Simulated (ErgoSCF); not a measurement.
# CN− (SMILES [C-]#N): levels of theory compared

We compute a comparison of 6 runs (HF/3-21G, HF/Huz-II, PBE0/def2-SVP, OLYP/6-311G*, PBE0/6-31+G*, BLYP/aug-pcseg-1) of CN−. 

The calculation is run with ErgoSCF 3.8.

## Step 1: Starting point

CN−: 2 atoms, total charge -1, spin state singlet. As SMILES, `[C-]#N`. Geometry: relaxed at PBE0-D4/def2-TZVPD.

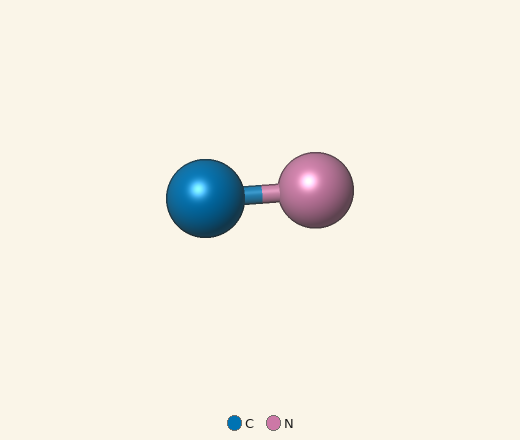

The structure, seen from a chosen angle (carbon blue, nitrogen pink).

## Step 2: A single-point energy at HF/3-21G (run 1)

Input file geom.xyz:

```xyz
2
CN
C      0.499700    -0.161700     0.257300
N     -0.499700     0.161700    -0.257300
```

Input file input.ego:

```
set_nthreads("env")
molecule "geom.xyz"
scf.output_mulliken_pop = 1
charge = -1
scf.max_number_of_iterations = 120
basis = "3-21G"
scf.use_diagonalization = 1
tmpdir = "."
run "HF"
```

The basis set 3-21G is read from a file made from the Basis Set Exchange's data (not shown).

On the command line:

```sh
$ ergo input.ego
```

Output:

```text
[...]
INSC SCF_general constructor, number of basis functions: 18
[...]
INSC Energy   1 =        -57.02015588199
[...]
INDE E_LUMO =          0.55078551112
[...]
INSC Energy  10 =        -91.74992833058  ( diff     -0.000000000070571 )
[...]
RESC CONVERGED after  10 iterations.
RESC FINAL ENERGY:        -91.74992833058
[...]
INSC SCF: dipole_moment_x [atomic units] =      -0.08548214
INSC SCF: dipole_moment_y [atomic units] =       0.02766152
INSC SCF: dipole_moment_z [atomic units] =      -0.04401552
[...]
```

Run time: 0.52 s. Hardware: 1 thread of Arm Neoverse V1, shared host; peak memory 0.26 GiB.

## Step 3: The excited states at HF/Huz-II (run 2)

Input file mol.xyz:

```xyz
2
CN
C      0.499700    -0.161700     0.257300
N     -0.499700     0.161700    -0.257300
```

On the command line:

```sh
$ ergo -m mol.xyz -e 'set_nthreads("env")' -e 'spin_polarization = 0' -e 'tmpdir = "."' -e 'scf.use_diagonalization = 1' -e 'basis = "Huz-II"' -e 'charge = -1' -e 'lr.max_iterations = 30' -e 'scf.max_number_of_iterations = 100' -e 'scf.output_mulliken_pop = 1' -e 'get_excited_state "HF" 4'
```

Output:

```text
[...]
INSC SCF_general constructor, number of basis functions: 44
[...]
INSC Energy   1 =        -33.46282484894
[...]
INDE E_LUMO =          0.45615989697
[...]
INSC Energy  11 =        -92.32015326099  ( diff     -0.000000000016314 )
[...]
RESC CONVERGED after  11 iterations.
RESC FINAL ENERGY:        -92.32015326099
[...]
INSC SCF: dipole_moment_x [atomic units] =      -0.03870392
INSC SCF: dipole_moment_y [atomic units] =       0.01252436
INSC SCF: dipole_moment_z [atomic units] =      -0.01992899
[...]
```

On the terminal:

```text
Step  1: ssize:   8 |r|=     0.180482 shift=  0.305749
Step  2: ssize:  16 |r|=    0.0488883 shift=  0.268913
Step  3: ssize:  24 |r|=    0.0370454 shift=  0.266549
Step  4: ssize:  32 |r|=    0.0673738 shift=  0.263330
Step  5: ssize:  40 |r|=    0.0433749 shift=  0.257964
Step  6: ssize:  48 |r|=   0.00424419 shift=  0.257339
Step  7: ssize:  56 |r|=   0.00192905 shift=  0.300553
STATE 1 TRANSITION MOMENT:          4.55972e-11 ENERGY             7.002478 eV
STATE 2 TRANSITION MOMENT:           3.3289e-08 ENERGY             7.590025 eV
STATE 3 TRANSITION MOMENT:           0.00020513 ENERGY             7.590025 eV
STATE 4 TRANSITION MOMENT:            0.0140852 ENERGY             8.178476 eV
STATE 1 TRANSITION MOMENT:         -7.54772e-12 ENERGY             7.002478 eV
STATE 2 TRANSITION MOMENT:         -1.07482e-08 ENERGY             7.590025 eV
STATE 3 TRANSITION MOMENT:         -6.63787e-05 ENERGY             7.590025 eV
STATE 4 TRANSITION MOMENT:             0.358861 ENERGY             8.178476 eV
STATE 1 TRANSITION MOMENT:          8.00604e-11 ENERGY             7.002478 eV
STATE 2 TRANSITION MOMENT:          1.70964e-08 ENERGY             7.590025 eV
STATE 3 TRANSITION MOMENT:          0.000105623 ENERGY             7.590025 eV
STATE 4 TRANSITION MOMENT:             0.198171 ENERGY             8.178476 eV
Eigenvalue  1:     0.257336303 Tran.Mom.:  9.24431701e-11
Eigenvalue  2:     0.278928270 Tran.Mom.:  3.89354177e-08
Eigenvalue  3:     0.278928288 Tran.Mom.:  0.000240084374
Eigenvalue  4:     0.300553446 Tran.Mom.:     0.410184752
```

Run time: 5.4 s. Hardware: 1 thread of Arm Neoverse V1, shared host; peak memory 0.26 GiB.

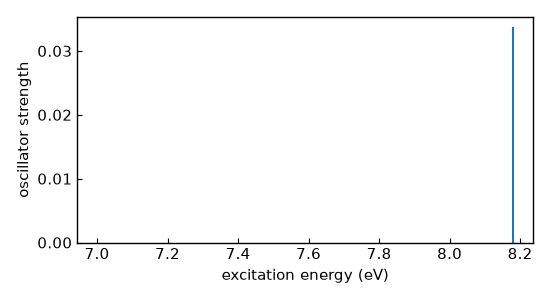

Vertical excitations as sticks.

The roots found:

| excited state | energy (eV) | strength |
| --- | --- | --- |
| 1 | 7.002 | 0.0000 |
| 2 | 7.590 | 0.0000 |
| 3 | 7.590 | 0.0000 |
| 4 | 8.178 | 0.0337 |

Run 3 isn't shown in full; the table further down has it.

## Step 4: The vertical excitations at OLYP/6-311G(d) (run 4)

Input file input.ego:

```
# single point, CN
set_nthreads(1)
molecule_inline
C  0.94429614 -0.30556871 0.48622653
N  -0.94429614 0.30556871 -0.48622653
EOF
XC.type = "LMG"
scf.output_mulliken_pop = 1
basis = "6-311Gs"
scf.max_number_of_iterations = 150
charge = -1
tmpdir = "."
lr.max_iterations = 30
get_excited_state "OLYP" 2
```

On the command line:

```sh
$ ergo < input.ego
```

Output:

```text
[...]
INDF Weighted mixed functional:
[...]
INSC Energy   1 =        -48.09695073050
[...]
INDE PURIFICATION CONVERGED after 37 iterations
[...]
INDE PURIFICATION CONVERGED after 41 iterations
[...]
INDE PURIFICATION CONVERGED after 35 iterations
[...]
INDE PURIFICATION CONVERGED after 35 iterations
[...]
INDE E(LUMO) - E(HOMO) <=          0.28009416558 =          7.62175056126 eV
[...]
INSC Energy  35 =        -92.82985061102  ( diff      0.000000000000043 )
[...]
RESC CONVERGED after  35 iterations.
RESC FINAL ENERGY:        -92.82985061102
[...]
INSC SCF: dipole_moment_x [atomic units] =      -0.17886566
INSC SCF: dipole_moment_y [atomic units] =       0.05787994
INSC SCF: dipole_moment_z [atomic units] =      -0.09209934
[...]
```

The script printed:

```text
Inline main molecule with 2 atoms.
Step  1: ssize:   4 |r|=     0.173044 shift=  0.293739
Step  2: ssize:   8 |r|=    0.0356584 shift=  0.284527
Step  3: ssize:  12 |r|=   0.00770183 shift=  0.284260
Step  4: ssize:  16 |r|=   0.00159443 shift=  0.284233
STATE 1 TRANSITION MOMENT:            0.0581144 ENERGY             7.734372 eV
STATE 2 TRANSITION MOMENT:            -0.184259 ENERGY             7.734376 eV
STATE 1 TRANSITION MOMENT:             0.351082 ENERGY             7.734372 eV
STATE 2 TRANSITION MOMENT:           -0.0665192 ENERGY             7.734376 eV
STATE 1 TRANSITION MOMENT:             0.107779 ENERGY             7.734372 eV
STATE 2 TRANSITION MOMENT:             0.316031 ENERGY             7.734376 eV
Eigenvalue  1:     0.284232931 Tran.Mom.:     0.371822477
Eigenvalue  2:     0.284233071 Tran.Mom.:     0.371822312
```

It took 4.8 s on 1 thread of Arm Neoverse V1, shared host; peak memory 0.26 GiB.

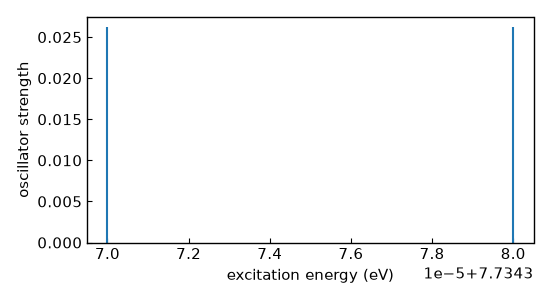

Vertical excitations as sticks.

The roots found:

| excited state | energy (eV) | strength |
| --- | --- | --- |
| 1 | 7.734 | 0.0262 |
| 2 | 7.734 | 0.0262 |

Run 5 isn't shown in full; the table further down has it.

## Step 5: A single-point energy at BLYP/aug-pcseg-1 (run 6)

Edit mol.xyz of step 3 so:

```diff
@@ -1,3 +1,3 @@
 2
-CN
+
 C      0.499700    -0.161700     0.257300
```

Input file input.ego:

```
set_nthreads("env")
molecule "mol.xyz"
basis = "aug-pcseg-1"
tmpdir = "."
scf.convergence_threshold = 1e-06
XC.type = "HiCu"
charge = -1
scf.max_number_of_iterations = 78
scf.output_mulliken_pop = 1
run "BLYP"
```

The basis set aug-pcseg-1 is read from a file made from the Basis Set Exchange's data (not shown).

On the command line:

```sh
$ ergo < input.ego
```

Output:

```text
[...]
INDF Weighted mixed functional:
[...]
INSC Energy   1 =        -32.81875565454
[...]
INDE PURIFICATION CONVERGED after 35 iterations
[...]
INDE PURIFICATION CONVERGED after 38 iterations
[...]
INDE PURIFICATION CONVERGED after 30 iterations
[...]
INDE PURIFICATION CONVERGED after 30 iterations
[...]
INDE E(LUMO) - E(HOMO) <=          0.17860966820 =          4.86021669190 eV
[...]
INSC Energy  32 =        -92.83262514948  ( diff     -0.000000000005755 )
[...]
RESC CONVERGED after  32 iterations.
RESC FINAL ENERGY:        -92.83262514948
[...]
INSC SCF: dipole_moment_x [atomic units] =      -0.15926834
INSC SCF: dipole_moment_y [atomic units] =       0.05153119
INSC SCF: dipole_moment_z [atomic units] =      -0.08200071
[...]
```

Run time: 15 s. Hardware: 1 thread of Arm Neoverse V1, shared host; peak memory 0.26 GiB.

## Step 6: All runs side by side

| run | level | task | SCF iteration cap | number of roots | energy (Eh) | wall time |
| --- | --- | --- | --- | --- | --- | --- |
| 1 | HF/3-21G | energy | 120 | – | -91.749928 | 0.52 s |
| 2 | HF/Huz-II | excited | 100 | 4 | -92.320153 | 5.4 s |
| 3 | PBE0/def2-SVP | energy | 120 | – | -92.649602 | 4.2 s |
| 4 | OLYP/6-311G* | excited | 150 | 2 | -92.829851 | 4.8 s |
| 5 | PBE0/6-31+G* (spherical functions) | energy | 120 | – | -92.744759 | 6.3 s |
| 6 | BLYP/aug-pcseg-1 | energy | 78 | – | -92.832625 | 15 s |

## Step 7: Results

| quantity | value |
| --- | --- |
| run 6: total energy | -92.83263 Eh |

**Reading.** Totals of different functionals can't be ranked against each other. All runs together took 37 s, the longest 15 s.
